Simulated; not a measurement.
System: B₂SbAs (ordered alloy on zincblende lattice), space group R3m, 4 atoms in the primitive cell, relaxed with r2SCAN; a = 3.555 Å, c = 17.436 Å (hexagonal axes). Starting point: PBE, built-in PAW set, no spin polarisation, no spin-orbit coupling, 4×4×4 k mesh, 420 eV cutoff, fixed occupations. Many-body step: G0W0 with empty bands 189, screening cutoff 120 eV and frequency treatment contour deformation.

In PBE the smallest gap over these k points is 0.81 eV, with direct gaps of 1.39 eV at Γ, 1.78 eV at (0.25, 0.25, 0.25) and 2.60 eV at F.

> What does G0W0 give?

Over the k points that were corrected, the smallest gap goes from 0.81 eV in PBE (Γ to F) to 1.20 eV in G0W0 (Γ to F), a change of +0.39 eV (+48 %). Counted from the valence top, the lowest empty level moves by +0.67 eV at Γ, +0.67 eV at (0.25, 0.25, 0.25) and +0.39 eV at F; over the 7 points that were corrected the shifts run from +0.39 to +0.67 eV: a spread of 0.28 eV on a mean of 0.53 eV, so one scissor shift doesn't describe this level. Only two empty levels a point were corrected, so a higher one could drop under them. The top filled level also moves against the valence top, by −0.16 eV at (0.25, −0.50, −0.25). Down to 3.5 eV under the top, the filled levels drop by about 0.05 eV more for each eV of depth, so the valence band is stretched by about 5 %.

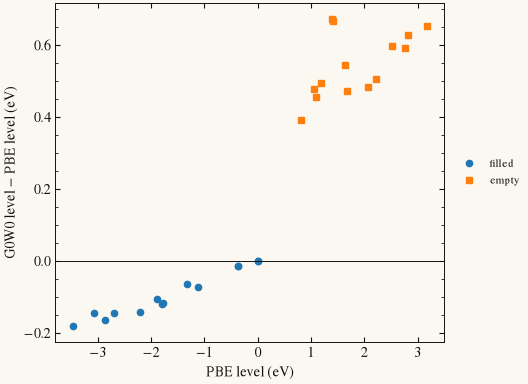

Change of each level from PBE to G0W0 against its PBE energy, both sets counted from their own valence top.

| k point | PBE direct gap (eV) | G0W0 direct gap (eV) |
| --- | --- | --- |
| Γ | 1.39 | 2.06 |
| (0.25, 0.25, 0.25) | 1.78 | 2.46 |
| F | 2.60 | 3.11 |

The k mesh is coarse (spacing up to 0.52 Å⁻¹), so the values aren't converged. Spin-orbit coupling is left out, which matters for Sb and As. The cell was built by a generator and needn't be a form met in nature. Bands, cutoffs and mesh are finite, so these values aren't at the basis limit.

Timing: the run behind this (4 atoms in its input) took 2.1 min of wall time on 2 threads of Arm Neoverse V2, with a peak memory of 0.57 GiB. Command: `dft run input.yaml --threads 2 --pin off --max-ram 2211MiB --backend cpu --events-out ev --progress --plain --runs-dir out`. The host was shared, so the time is rough. The program was a development build.
